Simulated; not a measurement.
## Single-point calculation of PrMg3

- system: PrMg3 (Fm-3m, 4 atoms in the cell)
- method: DFT LDA+U, scalar-relativistic, plane waves, PAW, Ueff = 6 eV on Pr f

The run did not end well. It belongs to a series of runs on one base structure; here: anisotropy by the force theorem.

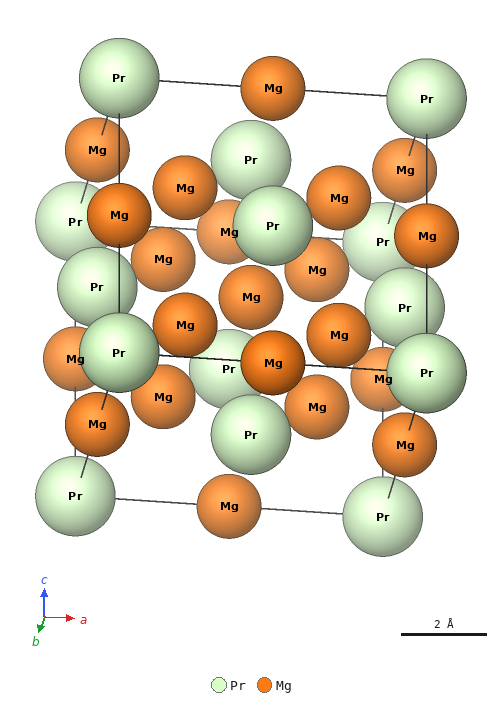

Figure 1. The structure (spheres-only view of the cell 4 times as large as that of the calculation, set on its symmetry axes, seen at an oblique angle). An atom can appear more than once, as a periodic image.

### Input file
```yaml
crystal:
  lattice:
    - [0.0, 3.6940005036, 3.6940005036]
    - [3.6940005036, 0.0, 3.6940005036]
    - [3.6940005036, 3.6940005036, 0.0]
  atoms:
    - { symbol: Pr, position: [0.0, 0.0, 0.0], spin: 2.26 }
    - { symbol: Mg, position: [0.5, 0.5, 0.5] }
    - { symbol: Mg, position: [0.25, 0.25, 0.25] }
    - { symbol: Mg, position: [0.75, 0.75, 0.75] }
basis:
  ecutwfc: 420
  ecutrho_ratio: 4
kpoints:
  mp_grid: { grid: [8, 8, 8] }
hamiltonian:
  xc: lda
  hubbard: { sites: [{ species: Pr, l: f, u_eff: 6.0 }] }
scf:
  occupations: { method: gaussian, width: 0.05 }
  lower_state_search: "off"
output:
  forces: true
  stress: true
  eigenvalues: true
  populations: true
  hubbard: { sites: [{ species: Pr, l: f }] }
  eigenstates:
    nscf_kmesh: { grid: [8, 8, 8] }
    top_band: c64
    magnetocrystalline_anisotropy: {}
magnetization:
  spin_polarized: true
checkpoint:
  read: start.run
  write: ck
  compress: false
  write_wavefunctions: false
  write_every: 100000
```

Run as:
```bash
dft run input.yaml --threads 4 --pin off --max-ram 9216MiB --backend cpu --events-out ev --progress --plain --runs-dir out
```

### Log
```
Warning: checkpoint.read: spin seed differs: saved a5efe1cd52e0…, current 69010e760d4c…; the loaded state replaces the seed-built initial guess (but the starting_ns of a DFT+U solve that opens without the state's occupation matrices), so the run may converge into the producing seed's basin, or, where the symmetry group that follows from this deck's starting moments and starting_ns does not hold the saved magnetisation, lose that magnetisation at its first build. Where atoms have moved since the state was saved, this difference can also decide whether moments are moved with them. A self-consistent run of this deck without the state starts from its starting moments and, under a DFT+U term, its starting_ns
checkpoint.read: the saved state is not known to keep all of this run's symmetry; the run is made under 8 of its 48 symmetry operations, on 95 k-points of its mesh in the place of 29
Pr: projections on atomic orbitals take those of the free atom [Kr 4d10] 4f3 5s2 5p6 5d0 6s2, of charge +0.00 (hamiltonian.pseudopotentials.projection_atoms); the dataset's partial waves leave at most 1.4e-3 of an orbital's norm unspanned inside its sphere
Mg: projections on atomic orbitals take those of the free atom [He] 2s2 2p6 3s2, of charge +0.00 (hamiltonian.pseudopotentials.projection_atoms); the dataset's partial waves leave at most 2.0e-8 of an orbital's norm unspanned inside its sphere
band count auto-derived: 31 (N_el = 43.0; filled up to band 22; 28 by the electrons, moments and atoms)
Engine: dft, aarch64-unknown-linux-gnu
Pseudopotentials: kind: paw
Pseudopotential: Pr, paw, valence charge 13, recommended cutoff 420 eV (normal), Pr.paw
Pseudopotential: Mg, paw, valence charge 10, recommended cutoff 420 eV (normal), Mg.paw
Functional definition: SPW92
  exchange = slater_x
  correlation = pw_c
Crystal: 4 atoms, lattice volume = 100.814 Å³
Basis set: ecut = 420 eV, 1989 PW (Γ)
Bands: 31, of which v1, the nominal top of the filled ones, is band 22 counted from 1 (21 counted from 0)
Symmetry: 8 space group operations
k-points: 95 of 512
Non-local potential: Pr, projectors of the file, l = 0: 3, l = 1: 2, l = 2: 2, l = 3: 3
Non-local potential: Mg, projectors of the file, l = 0: 3, l = 1: 2, l = 2: 1
PAW form: soft (Blöchl's): semilocal exchange-correlation on the pseudo side does not see the compensation charge
PAW frozen core: Pr, regenerated for the run's functional, and the local potential with it (the file was generated under x = pbe(κ = 0.804, μ = 0.2195149727645171), c = pbe(β = 0.06672455060314922))
PAW frozen core: Mg, regenerated for the run's functional, and the local potential with it (the file was generated under x = pbe(κ = 0.804, μ = 0.2195149727645171), c = pbe(β = 0.06672455060314922))
PAW one-centre angular grid: Pr, 590 points (default); XC on 64 Gauss nodes
PAW one-centre angular grid: Mg, 110 points (default); XC on 64 Gauss nodes
Initial density: read from a saved state, or passed on in memory by an earlier SCF of this step, an earlier step, the calling program or the single point that the run made first
Starting moments: Σ|m| = 2.26 μB on 1 of 4 sites; this step starts from the density that it was given
Initial wavefunctions: pseudopotential atomic-orbital guess
Functional: x = slater, c = lda
iter 1 solved again at ethr=3.12e-8 eV; its pass at ethr=3.10e-3 eV (dr2=1.34e-5 eV) is discarded
SCF iter   1: F=—  HF=-12456.060661 eV  |F-HF|=—  |Δ(HF+E_count)|=         —  Δρ=2.16e-6 (↑2.16e-6 ↓2.01e-6)  dr2=1.71e-8  dr2_m=1.83e-9  M=2.241 μB ∫|m|=2.257 μB  β_m=0.30  ethr=3.12e-8  ⟨swp⟩=4.1  Hψ=39986  notcnv=0
preconditioner: auto → Kerker (q_TF=auto, 2.367 Å⁻¹)  [metal: Δε(μ)=0.021 eV  Ē_g=4.485 eV  σ=0.050 eV  W_gap=0.23  n_scr=14 (ndim 8)  ℏωp=12.3 eV  f_vac=0.000  D(μ)=3.29/eV (n_scr^D=26)]
spin=Collinear: Kerker preconditioning applied to the charge; magnetization (m = ρ↑ − ρ↓) channel mixes plain (no charge-response kernel on spin).
SCF iter   2: F=-12456.060661 eV  HF=-12456.060661 eV  |F-HF|=4.91e-9  |Δ(HF+E_count)|=   8.40e-9  Δρ=1.72e-6 (↑1.72e-6 ↓1.56e-6)  dr2=1.12e-8  dr2_m=1.07e-9  M=2.241 μB ∫|m|=2.257 μB  ethr=3.97e-11  ⟨swp⟩=6.1  Hψ=18657  notcnv=0
SCF 1 converged in 2 iterations: F = -12456.060661 eV  dr2 = 1.12e-8
  greatest PAW one-centre occupation: 1.000 electrons in one spin orbital (limit 2), on the Mg atom at site 3 (counted from 0), in its partial waves of l = 1
NSCF: frozen V_eff on 95 k-points
Magnetocrystalline anisotropy: 0 of 95 k-points coupled
SCF converged after 2 iterations
Magnetization: 2.2414 μB (22.6207 up, 20.3793 down)
Absolute magnetization: 2.2553 μB (∫|ρ↑−ρ↓|, with the PAW one-centre terms)
Spin contamination: 0.0030 ħ² per cell (⟨S²⟩ above its minimum at these occupations)
Per-site moments (μB) at R_I (Å): [(2.054866138088372, 1.3196280395554203), (-0.005940784261188678, 1.3196280395554203), (0.024353770605337114, 1.3196280395554203), (0.024353770605337218, 1.3196280395554203)]
Free energy (F): -12456.060661 eV
Harris-Foulkes:  -12456.060661 eV  (|F-HF|=4.91e-9)
Internal energy: -12456.056544 eV  (E = F + TS)
E sigma→0 (E₀):  -12456.058603 eV
Entropy (-TS):   -0.004117 eV (-1.029 meV/atom)
Fermi energy:    7.778971 eV
--- Per-component energies (eV) ---
  E_band       = -1092.971241
  E_kinetic    = 573.881984
  E_local      = -5425.614059  (includes V_loc(G=0)·N_el)
  E_nonlocal   = 348.426043
  E_hartree    = 1930.023789
  E_xc         = -308.613176
  E_vxc        = -357.634126  (∫ρ·V_xc dr)
  E_hubbard    = 0.143136  (on-site DFT+U / exact-exchange correction)
  E_vhub       = -5.795800  (the Hubbard potential's part of the band-sum identity)
  E_paw        = -6272.297329  (= ΣΔE_a)
  E_vpaw       = -86.279647  (= ΣTr[D̂ρ^β])
  E_aug_tail   = 0.000009  (compensation charges beyond the density's cutoff)
  E_ewald      = -3303.028872
  E_core_change = 1.021931  (= ΣΔE_core)
  E_smearing   = -0.004117  (= −TS)
  E_closure    = 0.000000  (closes the sum)
  Σ components = -12456.060661   (vs F -12456.060661, Δ=0.00e0)
--- Forces (eV/Å), atoms counted from 1 ---
  atom   1  Pr    -0.00000000    -0.00000000    -0.00000000
  atom   2  Mg     0.00000000     0.00000000     0.00000000
  atom   3  Mg     0.00000000    -0.00000000     0.00387838
  atom   4  Mg     0.00000000    -0.00000000    -0.00387838
  max |Σ_I F_I| component: 2.17e-18 eV/Å
--- Stress (GPa, compression-positive) ---
       -2.008214      -0.130335      -0.000000
       -0.130335      -2.008214       0.000000
        0.000000       0.000000      -1.953188
  P = ⅓ Tr σ = -1.9899 GPa (-19.899 kbar)
--- Band table (eV; the first three rows and the last of 190) ---
  k-point 0 ↑: bands = ["-67.2774", "-67.2169", "-67.2119", "-34.7021", "-34.7019", "-34.7019", "-34.6422", "-34.6422", "-34.6413", "-34.6387", "-34.6387", "-34.6385", "-29.2579", "-11.1297", "-11.1293", "-11.0803", "1.7032", "3.0499", "3.1231", "6.7791", "6.7837", "6.7844", "8.3096", "8.3181", "9.0117", "9.1427", "9.2002", "9.4558", "9.4911", "9.9720", "9.9757"]
  k-point 1 ↑: bands = ["-67.2775", "-67.2164", "-67.2119", "-34.7022", "-34.7020", "-34.7018", "-34.6421", "-34.6420", "-34.6412", "-34.6389", "-34.6389", "-34.6386", "-29.2577", "-11.1364", "-11.1305", "-11.0812", "1.8598", "3.0566", "3.1237", "6.4392", "6.8441", "6.8453", "8.0820", "8.0888", "9.0258", "9.1451", "9.1956", "9.4524", "9.4914", "9.5582", "10.4295"]
  k-point 2 ↑: bands = ["-67.2776", "-67.2151", "-67.2120", "-34.7024", "-34.7021", "-34.7016", "-34.6416", "-34.6416", "-34.6407", "-34.6396", "-34.6392", "-34.6389", "-29.2570", "-11.1530", "-11.1327", "-11.0835", "2.3106", "3.0730", "3.1266", "5.6944", "6.8672", "6.8734", "7.9956", "8.0062", "8.9326", "9.0424", "9.1824", "9.2088", "9.4414", "9.4909", "10.7863"]
  k-point 94 ↓: bands = ["-67.2795", "-67.2081", "-67.2064", "-34.7049", "-34.7042", "-34.7040", "-34.6383", "-34.6366", "-34.6352", "-34.6349", "-34.6340", "-34.6336", "-28.3684", "-10.4879", "-10.4521", "-10.3580", "4.1643", "4.8963", "5.4635", "7.5891", "7.5904", "8.3919", "9.4091", "9.5043", "9.5800", "10.1619", "10.1913", "10.2285", "10.3577", "10.4262", "10.9517"]
Occupation matrices written to [file]
--- Löwdin populations: 4 sites ---
  site symbol       q [e]    m [muB]
     0     Pr     15.1924     2.2524
     1     Mg      8.9521    -0.0104
     2     Mg      9.0004    -0.0059
     3     Mg      9.0004    -0.0059
  spilling = 0.019878 (of n_electrons = 43.000000)
--- Occupation matrices: 1 shell (run DFT+U table (all-electron-ortho-atomic); ε = 1.52e-3) ---
  Pr0 f_4F: site group Oh (m-3m)
  Pr0 f_4F up     Tr n = 2.0079  λ = 0.002 0.002 0.004 0.005 0.005 0.994 0.995  [2× z3 0.50 (T1u 1.00) T1u(1.00) | 3× z(x2-y2) 0.33 (T2u 0.98) T2u(0.98) | 2× xyz 0.50 (A2u 0.50) A2u(0.50)]
  Pr0 f_4F dn     Tr n = 0.0195  λ = 0.002 0.002 0.002 0.002 0.004 0.004 0.004  [4× z3 0.25 (T1u 0.75) T1u(0.75) | 3× z(x2-y2) 0.33 (T2u 1.00) T2u(1.00)]
  Tr n, λ and their labels are of the run-group-symmetrised matrices; stabiliser: 8 of 96 elements of G0×{1,Θ} (closed), max defect 1.2e-15 at τ = 3.2e-4
Error: eigenstates: no magnetocrystalline anisotropy is made: a magnetisation across the run's, or on a Hubbard shell a current within its spins, of those that the spin–orbit coupling raises, lowers the energy: the state is no minimum against it. The table stands
```

### What the run reported

```tsv
quantity	value
outcome	ended with an error
space group (tolerance 0.01 Å)	Fm-3m (225)
electrons treated	43
free energy	−12456.0607 eV
Fermi energy	7.779 eV
net moment of the cell	2.24 μB
integrated absolute moment	2.26 μB
pressure	−1.99 GPa
largest force (length of the vector)	0.004 eV/Å
hardware	4 threads of Arm Neoverse V1, 24 GiB of memory available, shared host
wall time	32 s (CPU time 2 min)
peak memory	1.4 GiB
```

The run ended with an error: “eigenstates: no magnetocrystalline anisotropy is made: a magnetisation across the run's, or on a Hubbard shell a current within its spins, of those that the spin–orbit coupling raises, lowers the energy: the state is no minimum against it. The table stands” Warnings of the run: an analysis step after the SCF failed; the state was not tested for a lower one.
